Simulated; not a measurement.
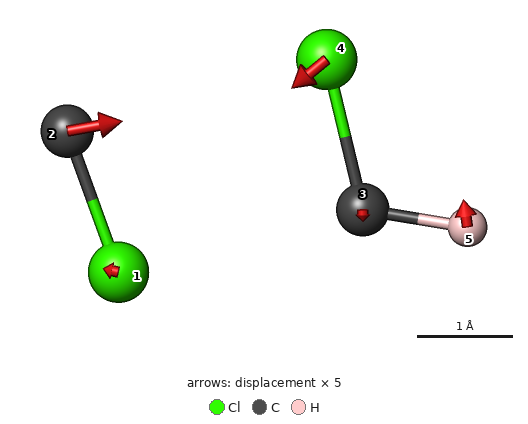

This is a relaxation of C$_{2}$HCl$_{2}$ (charge +1). The starting structure is drawn; red arrows show the displacements, 5 times their true length. The two geometries are superimposed by the best rigid fit.

A ball-and-stick model, seen face on.



These are results of RKS PBE0-D4/def2-TZVP, not measurements. (force threshold 0.005 eV/Å; at most 200 steps)

What happened in the run?

Answer. The atom that moves furthest after the best rigid fit is C2 (0.12 Å). By element the largest moves are C 0.12 Å, Cl 0.10 Å, H 0.06 Å. Among the contacts that change: C2–Cl4 2.855 → 2.645 Å, Cl1–Cl4 3.165 → 3.085 Å, Cl1–C2 1.583 → 1.552 Å, C3–H5 1.121 → 1.102 Å. The energy falls by 4.74 kJ/mol in 5 accepted moves (7 points after the start). The largest force component goes from 1.4 to 0.0026 eV/Å. The line search rejected the trial steps at points 3, 6 of the run, counted from 0.

Limits of the set-up: the start holds two separate molecules, 2.7 Å apart at their closest, whose relative position is a soft coordinate.

Cost: the PBE0-D4/def2-TZVP run behind this (5 atoms in its input) took 21 s of wall time on 2 threads of Arm Neoverse V1. The command was `dft run in.yaml --threads 2 --pin off --events-out ev --progress --plain --max-ram 4352MiB`. The host was shared, and the program was a development build.
